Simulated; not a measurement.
**Molecular dynamics of Cu₁₈N (part 1 of 5)**

Cu₁₈N (slab, 19 atoms in the cell), computed with DFT PBE-D3(BJ), scalar-relativistic, plane waves, PAW, PAW set soft_1, no spin polarisation.

One setting was made poor on purpose. The input holds or restrains some coordinates. It belongs to a series of runs on one base structure; here: dynamics from the start.

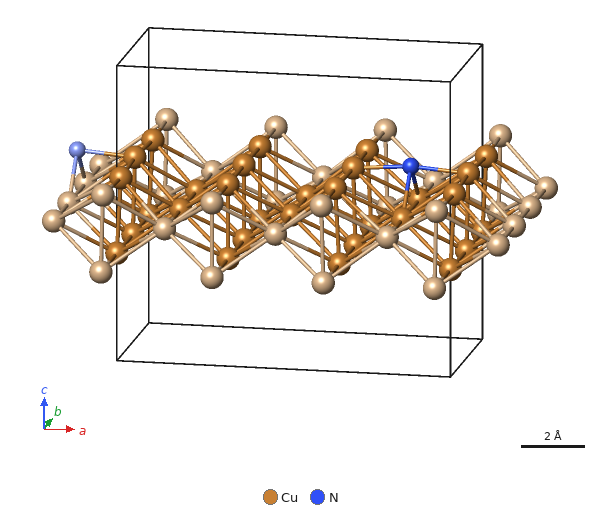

*The structure as given in the input (ball-and-stick view of the cell of the calculation, with the vacuum cut short, seen slightly off an axis; neighbours outside the cell are drawn fainter). An atom can appear more than once, as a periodic image.*

Results in brief

| quantity | value |
| --- | --- |
| outcome | finished |
| mean temperature over the second half | 1850 K |
| trajectory | 50 steps, 50 fs |
| ensemble | nvt_langevin |
| temperature in the input | 1800.0 K |
| time step | 1 fs |
| electrons treated | 347 |
| potential energy (free energy of the electrons) (last step) | −119629.9325 eV |
| Fermi energy (last step) | 0.829 eV |
| largest force (length of the vector) (last step), held atoms and coordinates included | 1.388 eV/Å |
| hardware | 4 threads of Arm Neoverse V1, 24 GiB of memory available, shared host |
| wall time | 27 min (CPU time 82 min) |
| peak memory | 3 GiB |

Notes

A deliberately poor setting: heavy friction. The cell holds an odd number of electrons but the run has no spin polarisation. So short a trajectory is not equilibrated.

The input
```yaml
crystal:
  lattice:
    - [10.83, 0.0, 0.0]
    - [0.0, 5.105311, 0.0]
    - [0.0, 0.0, 15.552655]
  atoms:
    - { symbol: Cu, position: [0.0, 0.0, 0.0642977] }
    - { symbol: Cu, position: [0.3333333, 0.0, 0.0642977] }
    - { symbol: Cu, position: [0.6666667, 0.0, 0.0642977] }
    - { symbol: Cu, position: [0.0, 0.5, 0.0642977] }
    - { symbol: Cu, position: [0.3333333, 0.5, 0.0642977] }
    - { symbol: Cu, position: [0.6666667, 0.5, 0.0642977] }
    - { symbol: Cu, position: [0.16720569, 0.25307606, 0.14168336] }
    - { symbol: Cu, position: [0.49948981, 0.25305221, 0.14165966] }
    - { symbol: Cu, position: [0.83333121, 0.237937, 0.14530108] }
    - { symbol: Cu, position: [0.16719678, 0.7469644, 0.14164541] }
    - { symbol: Cu, position: [0.4994862, 0.7469622, 0.14161725] }
    - { symbol: Cu, position: [0.83333548, 0.76175925, 0.14530159] }
    - { symbol: Cu, position: [0.01195968, 0.00016077, 0.22331961] }
    - { symbol: Cu, position: [0.33334959, -0.00011696, 0.22032603] }
    - { symbol: Cu, position: [0.65468362, 0.00014084, 0.22332227] }
    - { symbol: Cu, position: [0.00585385, 0.50009764, 0.22666502] }
    - { symbol: Cu, position: [0.33334163, 0.50004984, 0.22147098] }
    - { symbol: Cu, position: [0.66090902, 0.50010001, 0.22661844] }
    - { symbol: "N", position: [0.83342173, 0.49990319, 0.23605019] }
basis:
  ecutwfc: 420.0
kpoints:
  mp_grid: { grid: [2, 3, 1] }
hamiltonian:
  xc: pbe
  dispersion: d3bj
  pseudopotentials: { kind: paw, paw: { folder: soft_1 } }
scf:
  occupations: { method: fermi_dirac, width: 0.05 }
  lower_state_search: "off"
  max_iter: 94
md:
  timestep: 1
  n_steps: 50
  ensemble: nvt_langevin
  temperature: 1800.0
  initial_velocities: maxwell_boltzmann
  seed: 75211
  friction: 1.0
  constraints: [{ sites: [0, 1, 2, 3, 4, 5] }]
```

Launch command:
```bash
dft run input.yaml --threads 4 --pin off --max-ram 10240MiB --backend cpu --events-out ev --progress --plain --runs-dir out
```

The program's output
```
Warning: md: disabling space-group detection — thermal motion breaks the input geometry's symmetry, so no spatial operation reduces the k-mesh or symmetrises the density; time reversal is kept, so that k and −k are solved as one point where they differ and the mesh holds both, and exact exchange and, on two spinor components, a DFT+U term hold to it where the run has them: on two components no moment then forms, and a state that bears one, which a typed moment (crystal.atoms[].spin; refused beside efield: under a hybrid functional) reaches, can lie lower, under hf by electronvolts; crystal.symmetry.detect: false (a key that needs symmetry detection or time reversal refuses this as the deck is read) with time_reversal: false beside it drops time reversal too
Engine: dft, aarch64-unknown-linux-gnu
Pseudopotentials: kind: paw
Pseudopotential: Cu, paw, valence charge 19, recommended cutoff 420 eV (normal), [file]
Pseudopotential: N, paw, valence charge 5, recommended cutoff 420 eV (normal), [file]
Functional definition: PBE
  parameter kappa = 0.804
  parameter beta = 0.06672455060314922
  exchange = pbe_x(kappa = kappa, mu = beta*pi^2/3)
  correlation = pbe_c(beta = beta)
Crystal: 19 atoms, lattice volume = 859.914 Å³
Basis set: ecut = 420 eV, 16787 PW (Γ), exchange–correlation on 150×72×216 points (8 copies of the dense FFT grid, shifted against one another)
Bands: 209, of which v1, the nominal top of the filled ones, is band 174 counted from 1 (173 counted from 0)
Symmetry: 1 space group operations
k-points: 4 of 6 (time reversal used)
Non-local potential: Cu, projectors of the file, l = 0: 3, l = 1: 2, l = 2: 3, l = 3: 1
Non-local potential: N, projectors of the file, l = 0: 2, l = 1: 2, l = 2: 1
PAW form: soft (Blöchl's): semilocal exchange-correlation on the pseudo side does not see the compensation charge
PAW one-centre angular grid: Cu, 590 points (default); XC on 64 Gauss nodes
PAW one-centre angular grid: N, 110 points (default); XC on 64 Gauss nodes
Initial density: superposition of atomic densities (neutral atoms: chi_scale 0, normalization atom)
Initial wavefunctions: pseudopotential atomic-orbital guess
Functional: x = pbe(κ = 0.804, μ = 0.2195149727645171), c = pbe(β = 0.06672455060314922)
SCF iter   1: F=—  HF=-119646.354437 eV  |F-HF|=—  |Δ(HF+E_count)|=         —  Δρ=1.24e-1  dr2=9.22e1  ethr=3.10e-3  ⟨swp⟩=9.5  Hψ=3945  notcnv=0  defer=29
preconditioner: auto → LDOS  [metal: Δε(μ)=0.051 eV  Ē_g=6.615 eV  σ=0.050 eV  W_gap=0.25  n_scr=180 (ndim 8)  ℏωp=18.0 eV  f_vac=0.652  D(μ)=10.70/eV (n_scr^D=52)  β→1.0]
SCF iter   2: F=—  HF=-119697.994299 eV  |F-HF|=—  |Δ(HF+E_count)|=    5.16e1  Δρ=2.09e-1  dr2=2.08e2  ethr=3.10e-3  ⟨swp⟩=4.0  Hψ=2537  notcnv=0  defer=92  recentre
SCF iter   3: F=—  HF=-119632.506390 eV  |F-HF|=—  |Δ(HF+E_count)|=    6.55e1  Δρ=4.50e-2  dr2=1.46e1  ethr=3.10e-3  ⟨swp⟩=4.0  Hψ=2180  notcnv=0  defer=101
SCF iter   4: F=—  HF=-119630.471350 eV  |F-HF|=—  |Δ(HF+E_count)|=    2.04e0  Δρ=1.93e-2  dr2=1.94e0  ethr=3.10e-3  ⟨swp⟩=2.2  Hψ=1605  notcnv=0  defer=96
SCF iter   5: F=—  HF=-119630.236496 eV  |F-HF|=—  |Δ(HF+E_count)|=   2.35e-1  Δρ=7.60e-3  dr2=4.60e-1  ethr=5.60e-4  ⟨swp⟩=2.0  Hψ=1440  notcnv=0  defer=96
SCF iter   6: F=—  HF=-119630.229204 eV  |F-HF|=—  |Δ(HF+E_count)|=   7.29e-3  Δρ=3.49e-3  dr2=1.01e-1  ethr=1.33e-4  ⟨swp⟩=2.0  Hψ=1170  notcnv=0  defer=96
SCF iter   7: F=—  HF=-119630.233629 eV  |F-HF|=—  |Δ(HF+E_count)|=   4.42e-3  Δρ=2.00e-3  dr2=2.79e-2  ethr=2.91e-5  ⟨swp⟩=2.0  Hψ=1192  notcnv=0  defer=96
SCF iter   8: F=—  HF=-119630.234692 eV  |F-HF|=—  |Δ(HF+E_count)|=   1.06e-3  Δρ=1.17e-3  dr2=1.07e-2  ethr=8.03e-6  ⟨swp⟩=2.0  Hψ=1116  notcnv=0  defer=96
SCF iter   9: F=—  HF=-119630.235532 eV  |F-HF|=—  |Δ(HF+E_count)|=   8.40e-4  Δρ=5.36e-4  dr2=2.46e-3  ethr=3.07e-6  ⟨swp⟩=2.0  Hψ=1161  notcnv=0  defer=96
SCF iter  10: F=—  HF=-119630.236345 eV  |F-HF|=—  |Δ(HF+E_count)|=   8.12e-4  Δρ=2.87e-4  dr2=6.20e-4  ethr=7.10e-7  ⟨swp⟩=2.0  Hψ=1141  notcnv=0  defer=96
SCF iter  11: F=—  HF=-119630.236710 eV  |F-HF|=—  |Δ(HF+E_count)|=   3.66e-4  Δρ=1.42e-4  dr2=1.56e-4  ethr=1.79e-7  ⟨swp⟩=2.0  Hψ=1149  notcnv=0  defer=96
SCF iter  12: F=—  HF=-119630.236882 eV  |F-HF|=—  |Δ(HF+E_count)|=   1.72e-4  Δρ=1.01e-4  dr2=6.16e-5  ethr=4.51e-8  ⟨swp⟩=2.0  Hψ=1268  notcnv=0  defer=96
SCF iter  13: F=—  HF=-119630.237017 eV  |F-HF|=—  |Δ(HF+E_count)|=   1.35e-4  Δρ=2.82e-5  dr2=8.74e-6  ethr=1.78e-8  ⟨swp⟩=2.0  Hψ=1263  notcnv=0  defer=96
SCF iter  14: F=—  HF=-119630.237086 eV  |F-HF|=—  |Δ(HF+E_count)|=   6.91e-5  Δρ=1.88e-5  dr2=3.13e-6  ethr=2.52e-9  ⟨swp⟩=2.0  Hψ=1148  notcnv=0  defer=96
SCF iter  15: F=—  HF=-119630.237090 eV  |F-HF|=—  |Δ(HF+E_count)|=   3.68e-6  Δρ=1.00e-5  dr2=8.02e-7  ethr=9.01e-10  ⟨swp⟩=2.0  Hψ=1138  notcnv=0  defer=96
SCF iter  16: F=—  HF=-119630.237091 eV  |F-HF|=—  |Δ(HF+E_count)|=   1.65e-6  Δρ=8.32e-6  dr2=5.78e-7  ethr=2.31e-10  ⟨swp⟩=2.0  Hψ=1360  notcnv=0  defer=96
SCF iter  17: F=—  HF=-119630.237092 eV  |F-HF|=—  |Δ(HF+E_count)|=   6.01e-7  Δρ=5.58e-6  dr2=2.41e-7  ethr=1.67e-10  ⟨swp⟩=2.0  Hψ=1028  notcnv=0  defer=96
SCF iter  18: F=—  HF=-119630.237092 eV  |F-HF|=—  |Δ(HF+E_count)|=   3.18e-7  Δρ=2.69e-6  dr2=6.55e-8  ethr=6.95e-11  ⟨swp⟩=2.0  Hψ=1123  notcnv=0  defer=96
SCF iter  19: F=-119630.237092 eV  HF=-119630.237092 eV  |F-HF|=6.01e-8  |Δ(HF+E_count)|=   1.62e-7  Δρ=1.42e-6  dr2=1.58e-8  ethr=5.48e-12  ⟨swp⟩=4.0  Hψ=2606  notcnv=0
SCF 1 converged in 19 iterations: F = -119630.237092 eV  dr2 = 1.58e-8
  greatest PAW one-centre occupation: 1.000 electrons in one spin orbital (limit 2), on the Cu atom at site 12 (counted from 0), in its partial waves of l = 0
md step     0: t =     0.00 fs  T =  1800.0 K  F+E_penalty+E_count = -119630.23709238 eV  E_kin = 3.024684 eV  (19 SCF iters)
Initial density: handed on by an earlier stage of this run
Initial wavefunctions: those handed on with the density
iter 1 solved again at ethr=7.86e-7 eV; its pass at ethr=3.10e-3 eV (dr2=2.73e-3 eV) is discarded
SCF iter   1: F=—  HF=-119630.235831 eV  |F-HF|=—  |Δ(HF+E_count)|=         —  Δρ=6.07e-4  dr2=1.55e-3  ethr=7.86e-7  ⟨swp⟩=4.2  Hψ=4009  notcnv=0
preconditioner: auto → LDOS  [insulator: Δε(μ)=0.190 eV  Ē_g=7.309 eV  σ=0.050 eV  W_gap=0.58  n_scr=180 (ndim 8)  ℏωp=18.0 eV  f_vac=0.656  D(μ)=9.96/eV (n_scr^D=48)  ε∞_Penn≈7.1  β→1.0]
SCF iter   2: F=—  HF=-119630.235463 eV  |F-HF|=—  |Δ(HF+E_count)|=   3.69e-4  Δρ=3.58e-4  dr2=7.41e-4  ethr=4.48e-7  ⟨swp⟩=2.5  Hψ=1618  notcnv=0
SCF iter   3: F=—  HF=-119630.235437 eV  |F-HF|=—  |Δ(HF+E_count)|=   2.60e-5  Δρ=3.50e-4  dr2=6.30e-4  ethr=2.13e-7  ⟨swp⟩=2.5  Hψ=1630  notcnv=0
SCF iter   4: F=—  HF=-119630.235316 eV  |F-HF|=—  |Δ(HF+E_count)|=   1.21e-4  Δρ=1.19e-4  dr2=8.06e-5  ethr=1.82e-7  ⟨swp⟩=2.0  Hψ=1333  notcnv=0
SCF iter   5: F=—  HF=-119630.235425 eV  |F-HF|=—  |Δ(HF+E_count)|=   1.09e-4  Δρ=6.11e-5  dr2=2.40e-5  ethr=2.32e-8  ⟨swp⟩=2.0  Hψ=1446  notcnv=0
SCF iter   6: F=—  HF=-119630.235499 eV  |F-HF|=—  |Δ(HF+E_count)|=   7.45e-5  Δρ=2.05e-5  dr2=4.02e-6  ethr=6.93e-9  ⟨swp⟩=2.0  Hψ=1437  notcnv=0
SCF iter   7: F=—  HF=-119630.235504 eV  |F-HF|=—  |Δ(HF+E_count)|=   4.11e-6  Δρ=1.35e-5  dr2=1.57e-6  ethr=1.16e-9  ⟨swp⟩=2.0  Hψ=1190  notcnv=0
SCF iter   8: F=—  HF=-119630.235505 eV  |F-HF|=—  |Δ(HF+E_count)|=   1.77e-6  Δρ=5.65e-6  dr2=3.28e-7  ethr=4.53e-10  ⟨swp⟩=2.0  Hψ=1196  notcnv=0
SCF iter   9: F=—  HF=-119630.235506 eV  |F-HF|=—  |Δ(HF+E_count)|=   4.91e-7  Δρ=2.96e-6  dr2=9.00e-8  ethr=9.45e-11  ⟨swp⟩=2.0  Hψ=1170  notcnv=0
[...]
md step     1: t =     1.00 fs  T =  1270.6 K  F+E_penalty+E_count = -119630.23550621 eV  E_kin = 2.135020 eV  (11 SCF iters)
[... from here on the SCF iterations and repeated set-up lines of each step are left out, up to the last step ...]
md step     2: t =     2.00 fs  T =  2207.6 K  F+E_penalty+E_count = -119630.23187827 eV  E_kin = 3.709627 eV  (11 SCF iters)
md step     3: t =     3.00 fs  T =  1255.6 K  F+E_penalty+E_count = -119630.22691415 eV  E_kin = 2.109939 eV  (11 SCF iters)
md step     4: t =     4.00 fs  T =  1575.7 K  F+E_penalty+E_count = -119630.22410082 eV  E_kin = 2.647721 eV  (11 SCF iters)
md step     5: t =     5.00 fs  T =  1291.6 K  F+E_penalty+E_count = -119630.21827334 eV  E_kin = 2.170323 eV  (10 SCF iters)
md step     6: t =     6.00 fs  T =  2062.2 K  F+E_penalty+E_count = -119630.21395494 eV  E_kin = 3.465223 eV  (11 SCF iters)
md step     7: t =     7.00 fs  T =  1386.9 K  F+E_penalty+E_count = -119630.20538629 eV  E_kin = 2.330452 eV  (10 SCF iters)
md step     8: t =     8.00 fs  T =  1519.1 K  F+E_penalty+E_count = -119630.19822377 eV  E_kin = 2.552676 eV  (10 SCF iters)
md step     9: t =     9.00 fs  T =  1281.8 K  F+E_penalty+E_count = -119630.19230189 eV  E_kin = 2.153855 eV  (11 SCF iters)
md step    10: t =    10.00 fs  T =  1684.8 K  F+E_penalty+E_count = -119630.19070933 eV  E_kin = 2.831143 eV  (11 SCF iters)
md step    11: t =    11.00 fs  T =  1351.1 K  F+E_penalty+E_count = -119630.18889716 eV  E_kin = 2.270303 eV  (12 SCF iters)
md step    12: t =    12.00 fs  T =  1999.5 K  F+E_penalty+E_count = -119630.18309256 eV  E_kin = 3.359845 eV  (10 SCF iters)
md step    13: t =    13.00 fs  T =  2040.0 K  F+E_penalty+E_count = -119630.17367515 eV  E_kin = 3.427999 eV  (10 SCF iters)
md step    14: t =    14.00 fs  T =  1635.6 K  F+E_penalty+E_count = -119630.16682090 eV  E_kin = 2.748477 eV  (11 SCF iters)
md step    15: t =    15.00 fs  T =  2512.3 K  F+E_penalty+E_count = -119630.16839907 eV  E_kin = 4.221684 eV  (11 SCF iters)
md step    16: t =    16.00 fs  T =  2027.8 K  F+E_penalty+E_count = -119630.16227070 eV  E_kin = 3.407464 eV  (11 SCF iters)
md step    17: t =    17.00 fs  T =  1585.0 K  F+E_penalty+E_count = -119630.14937783 eV  E_kin = 2.663369 eV  (11 SCF iters)
md step    18: t =    18.00 fs  T =  2210.9 K  F+E_penalty+E_count = -119630.14444768 eV  E_kin = 3.715187 eV  (12 SCF iters)
md step    19: t =    19.00 fs  T =  2127.3 K  F+E_penalty+E_count = -119630.13570317 eV  E_kin = 3.574669 eV  (11 SCF iters)
md step    20: t =    20.00 fs  T =  1435.0 K  F+E_penalty+E_count = -119630.12117639 eV  E_kin = 2.411399 eV  (11 SCF iters)
md step    21: t =    21.00 fs  T =  2102.4 K  F+E_penalty+E_count = -119630.10900380 eV  E_kin = 3.532908 eV  (12 SCF iters)
md step    22: t =    22.00 fs  T =  1188.7 K  F+E_penalty+E_count = -119630.09152737 eV  E_kin = 1.997387 eV  (11 SCF iters)
md step    23: t =    23.00 fs  T =  1826.9 K  F+E_penalty+E_count = -119630.07547572 eV  E_kin = 3.069952 eV  (11 SCF iters)
md step    24: t =    24.00 fs  T =  1864.9 K  F+E_penalty+E_count = -119630.06962636 eV  E_kin = 3.133719 eV  (10 SCF iters)
md step    25: t =    25.00 fs  T =  2204.3 K  F+E_penalty+E_count = -119630.08211007 eV  E_kin = 3.704140 eV  (11 SCF iters)
md step    26: t =    26.00 fs  T =  1958.4 K  F+E_penalty+E_count = -119630.09091874 eV  E_kin = 3.290922 eV  (12 SCF iters)
md step    27: t =    27.00 fs  T =  1893.2 K  F+E_penalty+E_count = -119630.07435004 eV  E_kin = 3.181311 eV  (11 SCF iters)
md step    28: t =    28.00 fs  T =  1022.6 K  F+E_penalty+E_count = -119630.05202168 eV  E_kin = 1.718287 eV  (10 SCF iters)
md step    29: t =    29.00 fs  T =  1795.3 K  F+E_penalty+E_count = -119630.03858433 eV  E_kin = 3.016704 eV  (10 SCF iters)
md step    30: t =    30.00 fs  T =  1582.8 K  F+E_penalty+E_count = -119630.03562637 eV  E_kin = 2.659630 eV  (11 SCF iters)
md step    31: t =    31.00 fs  T =  1929.7 K  F+E_penalty+E_count = -119630.04823227 eV  E_kin = 3.242630 eV  (12 SCF iters)
md step    32: t =    32.00 fs  T =  1206.2 K  F+E_penalty+E_count = -119630.04601705 eV  E_kin = 2.026842 eV  (11 SCF iters)
md step    33: t =    33.00 fs  T =  1536.9 K  F+E_penalty+E_count = -119630.04309104 eV  E_kin = 2.582519 eV  (11 SCF iters)
md step    34: t =    34.00 fs  T =  1593.2 K  F+E_penalty+E_count = -119630.04351204 eV  E_kin = 2.677216 eV  (11 SCF iters)
md step    35: t =    35.00 fs  T =  1290.1 K  F+E_penalty+E_count = -119630.03884886 eV  E_kin = 2.167874 eV  (11 SCF iters)
md step    36: t =    36.00 fs  T =  1511.5 K  F+E_penalty+E_count = -119630.03684404 eV  E_kin = 2.539967 eV  (11 SCF iters)
md step    37: t =    37.00 fs  T =  2027.4 K  F+E_penalty+E_count = -119630.02473947 eV  E_kin = 3.406769 eV  (11 SCF iters)
md step    38: t =    38.00 fs  T =  1808.3 K  F+E_penalty+E_count = -119630.00924729 eV  E_kin = 3.038568 eV  (11 SCF iters)
md step    39: t =    39.00 fs  T =  1896.8 K  F+E_penalty+E_count = -119630.00531657 eV  E_kin = 3.187417 eV  (11 SCF iters)
md step    40: t =    40.00 fs  T =  2009.0 K  F+E_penalty+E_count = -119630.01356665 eV  E_kin = 3.375918 eV  (11 SCF iters)
md step    41: t =    41.00 fs  T =  2611.9 K  F+E_penalty+E_count = -119630.02404841 eV  E_kin = 4.389053 eV  (11 SCF iters)
md step    42: t =    42.00 fs  T =  1497.0 K  F+E_penalty+E_count = -119630.02150236 eV  E_kin = 2.515567 eV  (10 SCF iters)
md step    43: t =    43.00 fs  T =  2259.4 K  F+E_penalty+E_count = -119630.02066083 eV  E_kin = 3.796628 eV  (11 SCF iters)
md step    44: t =    44.00 fs  T =  2418.1 K  F+E_penalty+E_count = -119630.02752091 eV  E_kin = 4.063319 eV  (11 SCF iters)
md step    45: t =    45.00 fs  T =  2461.8 K  F+E_penalty+E_count = -119630.03119355 eV  E_kin = 4.136759 eV  (11 SCF iters)
md step    46: t =    46.00 fs  T =  1803.2 K  F+E_penalty+E_count = -119630.02542639 eV  E_kin = 3.030060 eV  (10 SCF iters)
md step    47: t =    47.00 fs  T =  1665.3 K  F+E_penalty+E_count = -119630.00665638 eV  E_kin = 2.798280 eV  (10 SCF iters)
md step    48: t =    48.00 fs  T =  1768.8 K  F+E_penalty+E_count = -119629.97159307 eV  E_kin = 2.972304 eV  (12 SCF iters)
md step    49: t =    49.00 fs  T =  1606.5 K  F+E_penalty+E_count = -119629.94250585 eV  E_kin = 2.699595 eV  (11 SCF iters)
preconditioner: auto → LDOS  [insulator: Δε(μ)=0.185 eV  Ē_g=7.322 eV  σ=0.050 eV  W_gap=0.56  n_scr=180 (ndim 8)  ℏωp=18.0 eV  f_vac=0.656  D(μ)=10.11/eV (n_scr^D=48)  ε∞_Penn≈7.1  β→1.0]
[...]
SCF iter   2: F=—  HF=-119629.932933 eV  |F-HF|=—  |Δ(HF+E_count)|=   7.71e-4  Δρ=8.93e-4  dr2=4.13e-3  ethr=1.50e-6  ⟨swp⟩=2.5  Hψ=1650  notcnv=0
SCF iter   3: F=—  HF=-119629.932860 eV  |F-HF|=—  |Δ(HF+E_count)|=   7.23e-5  Δρ=8.09e-4  dr2=3.51e-3  ethr=1.19e-6  ⟨swp⟩=2.0  Hψ=1646  notcnv=0  defer=16
SCF iter   4: F=—  HF=-119629.932416 eV  |F-HF|=—  |Δ(HF+E_count)|=   4.44e-4  Δρ=3.48e-4  dr2=6.76e-4  ethr=1.01e-6  ⟨swp⟩=2.0  Hψ=1011  notcnv=0  defer=16
SCF iter   5: F=—  HF=-119629.932346 eV  |F-HF|=—  |Δ(HF+E_count)|=   7.03e-5  Δρ=1.45e-4  dr2=1.26e-4  ethr=1.95e-7  ⟨swp⟩=2.0  Hψ=1444  notcnv=0  defer=16
SCF iter   6: F=—  HF=-119629.932333 eV  |F-HF|=—  |Δ(HF+E_count)|=   1.29e-5  Δρ=4.90e-5  dr2=2.06e-5  ethr=3.62e-8  ⟨swp⟩=2.0  Hψ=1441  notcnv=0  defer=16
SCF iter   7: F=—  HF=-119629.932449 eV  |F-HF|=—  |Δ(HF+E_count)|=   1.16e-4  Δρ=2.55e-5  dr2=5.92e-6  ethr=5.95e-9  ⟨swp⟩=2.0  Hψ=1161  notcnv=0  defer=16
SCF iter   8: F=—  HF=-119629.932454 eV  |F-HF|=—  |Δ(HF+E_count)|=   5.57e-6  Δρ=1.03e-5  dr2=1.34e-6  ethr=1.71e-9  ⟨swp⟩=2.0  Hψ=1178  notcnv=0  defer=16
SCF iter   9: F=—  HF=-119629.932456 eV  |F-HF|=—  |Δ(HF+E_count)|=   1.70e-6  Δρ=5.87e-6  dr2=3.95e-7  ethr=3.86e-10  ⟨swp⟩=2.0  Hψ=1125  notcnv=0  defer=16
SCF iter  10: F=—  HF=-119629.932457 eV  |F-HF|=—  |Δ(HF+E_count)|=   5.06e-7  Δρ=3.89e-6  dr2=1.22e-7  ethr=1.14e-10  ⟨swp⟩=2.0  Hψ=1174  notcnv=0  defer=16
SCF iter  11: F=—  HF=-119629.932457 eV  |F-HF|=—  |Δ(HF+E_count)|=   1.49e-7  Δρ=1.81e-6  dr2=2.50e-8  ethr=3.52e-11  ⟨swp⟩=2.0  Hψ=1142  notcnv=0  defer=16
SCF iter  12: F=-119629.932457 eV  HF=-119629.932457 eV  |F-HF|=3.72e-8  |Δ(HF+E_count)|=   6.89e-8  Δρ=1.16e-6  dr2=8.76e-9  ethr=5.48e-12  ⟨swp⟩=4.0  Hψ=2633  notcnv=0
SCF 51 converged in 12 iterations: F = -119629.932457 eV  dr2 = 8.76e-9
md step    50: t =    50.00 fs  T =  2740.2 K  F+E_penalty+E_count = -119629.93245679 eV  E_kin = 4.604556 eV  (12 SCF iters)
```

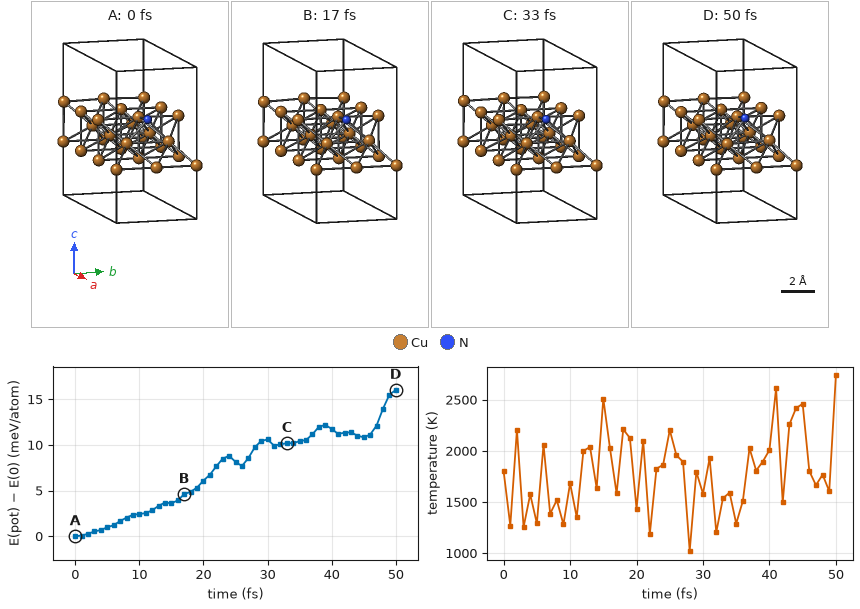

*Frames of the molecular dynamics (ball-and-stick, simulation cell, with the vacuum cut short, seen slightly off an axis) above the curves, on which the letters mark them.*

The trajectory kept here has 51 frames over 50 fs. The temperature starts at 1800 K, ranges from 1023 to 2740 K and averages 1850 K over the second half. The potential energy ends 16.0 meV/atom above its first value. With the common drift removed, the root-mean-square displacement is 0.07 Å, and N19 has moved furthest (0.18 Å).
